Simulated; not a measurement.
## Run report: GeH$_{4}$Cl, geometry relaxation

- system: GeH$_{4}$Cl, multiplicity 2
- method: UKS r2SCAN-D4/def2-mTZVP

It belongs to a series of runs on one base structure; here: end point B relaxed.

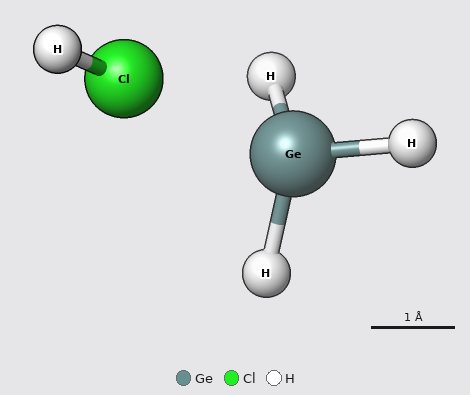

The input geometry (ball-and-stick view, seen at a tilt). Sticks mark near contacts. Bond lengths as drawn: Cl–H 1.34 Å and Ge–H 1.54 Å.

**Input file**
```yaml
crystal:
  periodic: [false, false, false]
  atoms:
    - { symbol: Ge, position_ang: [0.000136, 0.0, -0.281542] }
    - { symbol: Cl, position_ang: [0.001494, 0.0, 3.141804] }
    - { symbol: H, position_ang: [1.46381, 0.0, -0.759833] }
    - { symbol: H, position_ang: [-0.731289, 1.267869, -0.759653] }
    - { symbol: H, position_ang: [-0.731289, -1.267869, -0.759653] }
    - { symbol: H, position_ang: [-0.001262, 0.0, 4.480276] }
magnetization:
  spin_polarized: true
  initial_magnetization: 1
basis:
  gaussian: { orbitals: def2-mTZVP }
hamiltonian:
  xc: r2scan
  dispersion: d4
relax:
  f_tol: 0.03
  max_steps: 50
output:
  orbitals: {}
```

Machine: 4 threads of Arm Neoverse V2, 24 GiB of memory available, shared host.

Launched with:
```bash
dft run input.yaml --threads 4 --pin off --max-ram 5120MiB --backend cpu --events-out ev --progress --plain --runs-dir out
```

**Log**
```
The last accepted step is kept in [file] (removed where the run ends without a failure and the disk answers)
Engine: dft, aarch64-unknown-linux-gnu
Functional definition: r2SCAN
  parameter k0 = 0.174
  parameter k1 = 0.065
  parameter a1 = 4.9479
  exchange = r2scan_x(k0 = k0, k1 = k1, a1 = a1)
  correlation = r2scan_c
748 factors; their error is unknown
mean field evaluation 1: about -69102.7676 eV, gradient 1.4e1 eV
mean field evaluation 2: about -69102.9745 eV, gradient 1.4e1 eV
mean field evaluation 4: about -69103.3870 eV, gradient 5.6e-1 eV
mean field evaluation 8: about -69103.3687 eV, gradient 6.5e-2 eV
mean field evaluation 16: about -69103.3688 eV, gradient 2.0e-5 eV
mean field -69103.36877710 eV, -2539.5019626129 hartree, gradient 2.0e-5 eV, S^2 0.753282; 0 other end points of the search recorded, 0 dependent functions left out
the calculation of the forces begins
reference -69103.36878965 eV, -2539.5019630741 hartree; 27, 26 occupied and 43, 44 virtual orbitals, 748 factors
relax step   1: F+E_penalty+E_count = -69103.38677142 eV  Δ(F+E_penalty+E_count) = +0.000e0 eV  max|allowed force component| = 1.058e0 eV/Å  Δτ_max = 0.0000 Å  (30 SCF iters, accepted)
these checks for a lower state are left out or cut short: starts, cluster_reference, orbital_swaps, neighbouring_geometries, increment
748 factors; their error is unknown
mean field -69103.40329549 eV, -2539.5032311402 hartree, gradient 2.0e-5 eV, S^2 0.753241; 0 other end points of the search recorded, 0 dependent functions left out
the calculation of the forces begins
reference -69103.40330833 eV, -2539.5032316120 hartree; 27, 26 occupied and 43, 44 virtual orbitals, 748 factors
relax step   2: F+E_penalty+E_count = -69103.42033390 eV  Δ(F+E_penalty+E_count) = -3.356e-2 eV  max|allowed force component| = 5.061e-1 eV/Å  Δτ_max = 0.1947 Å  (32 SCF iters, accepted)
these checks for a lower state are left out or cut short: starts, cluster_reference, orbital_swaps, neighbouring_geometries, increment
748 factors; their error is unknown
mean field evaluation 32: about -69103.4098 eV, gradient 7.5e-5 eV
mean field -69103.40976553 eV, -2539.5034689096 hartree, gradient 7.5e-5 eV, S^2 0.753199; 0 other end points of the search recorded, 0 dependent functions left out
the calculation of the forces begins
reference -69103.40977844 eV, -2539.5034693842 hartree; 27, 26 occupied and 43, 44 virtual orbitals, 748 factors
relax step   3: F+E_penalty+E_count = -69103.42648512 eV  Δ(F+E_penalty+E_count) = -6.151e-3 eV  max|allowed force component| = 4.973e-2 eV/Å  Δτ_max = 0.0679 Å  (30 SCF iters, accepted)
these checks for a lower state are left out or cut short: starts, cluster_reference, orbital_swaps, neighbouring_geometries, increment
748 factors; their error is unknown
mean field -69103.41058641 eV, -2539.5034990765 hartree, gradient 1.2e-5 eV, S^2 0.753129; 0 other end points of the search recorded, 0 dependent functions left out
the calculation of the forces begins
reference -69103.41059936 eV, -2539.5034995525 hartree; 27, 26 occupied and 43, 44 virtual orbitals, 748 factors
relax step   4: F+E_penalty+E_count = -69103.42714021 eV  Δ(F+E_penalty+E_count) = -6.551e-4 eV  max|allowed force component| = 1.910e-2 eV/Å  Δτ_max = 0.0351 Å  (28 SCF iters, accepted)
```

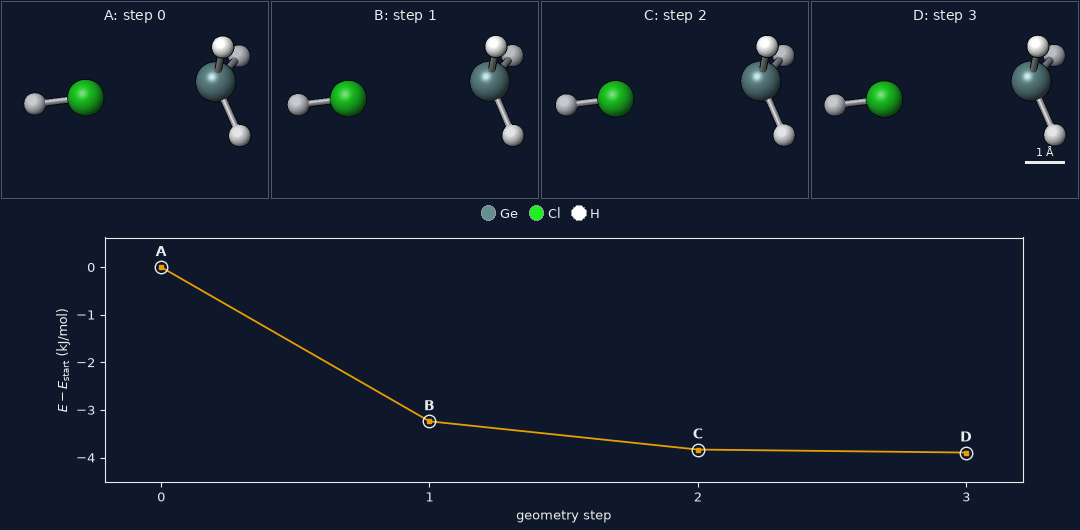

Frames of the relaxation (ball-and-stick view, seen at a tilt) above the curves, on which the letters mark them (the first geometry is step 0 here and step 1 in the log).

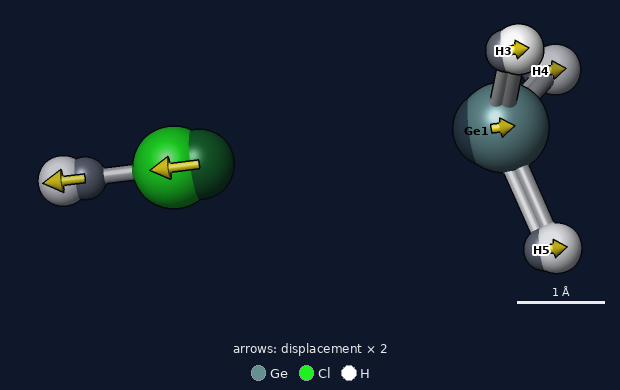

Start (faint) and end (solid) with the displacements as yellow arrows, magnified 2 times (ball-and-stick view, seen at a tilt). The two geometries are laid on each other by the best rigid fit. Over 3 geometry steps the energy falls by 3.90 kJ/mol. Largest force component: 1.1 eV/Å at the start, 0.019 eV/Å at the end. Cl2 moves most after the best rigid fit: 0.30 Å. By element the largest moves are Cl 0.30 Å, H 0.26 Å, Ge 0.15 Å. Among the contacts that change: Cl2–H6 1.338 → 1.297 Å. (Atoms are counted from 1 in the order of the input.)

```
748 factors; their error is unknown
mean field -69103.41058641 eV, -2539.5034990765 hartree, gradient 1.2e-5 eV, S^2 0.753129; 1 other end points of the search recorded, 0 dependent functions left out
the calculation of the forces begins
reference -69103.41059936 eV, -2539.5034995525 hartree; 27, 26 occupied and 43, 44 virtual orbitals, 748 factors
Total energy: -69103.42715317 eV, -2539.5041078936 hartree
Atom 0 at     0.000502     0.000000    -0.427041 Å, force    -0.000090    -0.000000     0.019097 eV/Å
Atom 1 at    -0.000414    -0.000000     3.439259 Å, force     0.000060     0.000000    -0.011770 eV/Å
Atom 2 at     1.464419     0.000000    -0.895809 Å, force     0.007671    -0.000000    -0.007767 eV/Å
Atom 3 at    -0.731526     1.267826    -0.895609 Å, force    -0.003802     0.006614    -0.007773 eV/Å
Atom 4 at    -0.731526    -1.267826    -0.895609 Å, force    -0.003802    -0.006614    -0.007773 eV/Å
Atom 5 at     0.000144     0.000000     4.736207 Å, force    -0.000035    -0.000000     0.015986 eV/Å
Dipole moment:     0.000155    -0.000000     0.318371 e Å
```

**Trajectory as extended XYZ (Å, eV, eV/Å), 4 frames, from step=1 to step=4**
```
6
Properties=species:S:1:pos:R:3:forces:R:3 step=1 energy=-69103.38677
Ge    0.0001    0.0000   -0.2815    0.0021   0.0000  -0.1431
Cl    0.0015    0.0000    3.1418   -0.0024   0.0000   1.0581
H     1.4638    0.0000   -0.7598   -0.0198   0.0000   0.0139
H    -0.7313    1.2679   -0.7597    0.0090  -0.0182   0.0134
H    -0.7313   -1.2679   -0.7597    0.0090   0.0182   0.0134
H    -0.0013    0.0000    4.4803    0.0023   0.0000  -0.9558
6
Properties=species:S:1:pos:R:3:forces:R:3 step=2 energy=-69103.42033
Ge    0.0005    0.0000   -0.3886   -0.0002   0.0000   0.0341
Cl    0.0003    0.0000    3.3365   -0.0003   0.0000   0.5061
H     1.4692    0.0000   -0.8462   -0.0265   0.0000  -0.0188
H    -0.7340    1.2718   -0.8462    0.0134  -0.0223  -0.0188
H    -0.7340   -1.2718   -0.8462    0.0134   0.0223  -0.0188
H    -0.0004    0.0000    4.6521    0.0003   0.0000  -0.4838
6
Properties=species:S:1:pos:R:3:forces:R:3 step=3 energy=-69103.42649
Ge    0.0003    0.0000   -0.4161   -0.0006   0.0000   0.0497
Cl    0.0034    0.0000    3.4043   -0.0004   0.0000   0.0023
H     1.4669    0.0000   -0.8762   -0.0029   0.0000  -0.0202
H    -0.7331    1.2700   -0.8762    0.0018  -0.0021  -0.0198
H    -0.7331   -1.2700   -0.8762    0.0018   0.0021  -0.0198
H    -0.0027    0.0000    4.7018    0.0003   0.0000   0.0079
6
Properties=species:S:1:pos:R:3:forces:R:3 step=4 energy=-69103.42714
Ge    0.0005    0.0000   -0.4270   -0.0001   0.0000   0.0191
Cl   -0.0004    0.0000    3.4393    0.0001   0.0000  -0.0118
H     1.4644    0.0000   -0.8958    0.0077   0.0000  -0.0078
H    -0.7315    1.2678   -0.8956   -0.0038   0.0066  -0.0078
H    -0.7315   -1.2678   -0.8956   -0.0038  -0.0066  -0.0078
H     0.0001    0.0000    4.7362    0.0000   0.0000   0.0160
```

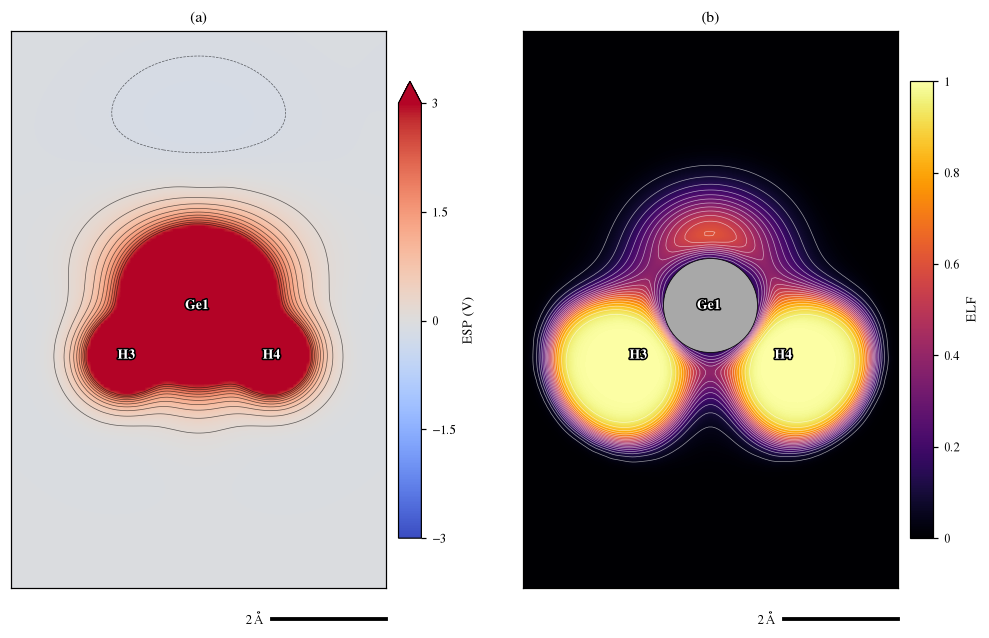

(a) electrostatic potential; (b) ELF on the plane of atoms H3, Ge1 and H4. Grey discs, where drawn, cover atomic cores. The section cuts through Ge and H sites. Ge–H (1.54 Å): the ELF climbs to about 1 towards the hydrogen, as it does in any bond to H. The potential has no marked negative region in this plane.

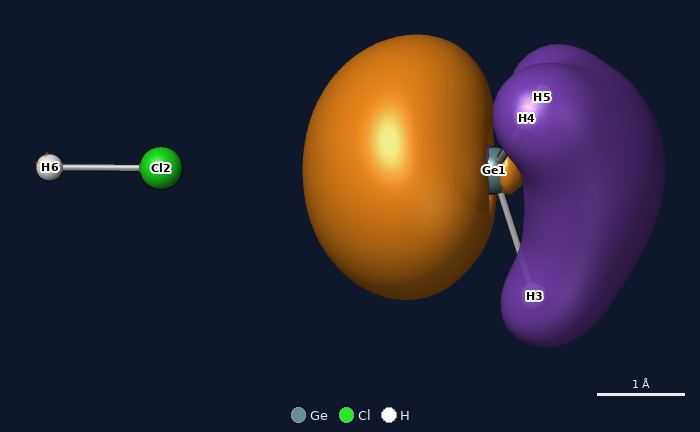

The HOMO (α) at ±0.1 Å⁻³ᐟ² (orange and purple are the two phases), seen face on. Its weight (Hirshfeld) is mainly on Ge1 (80 %). Its energy is −5.49 eV.

**Results in brief**

| quantity | value |
| --- | --- |
| outcome | converged |
| total energy | −69103.4272 eV |
| mean-field energy | −69103.4106 eV |
| ⟨S²⟩ | 0.753 |
| largest force (length of the vector) at the end | 0.019 eV/Å |
| wall time | 5.9 s (CPU time 22 s) |
| peak memory | 0.17 GiB |
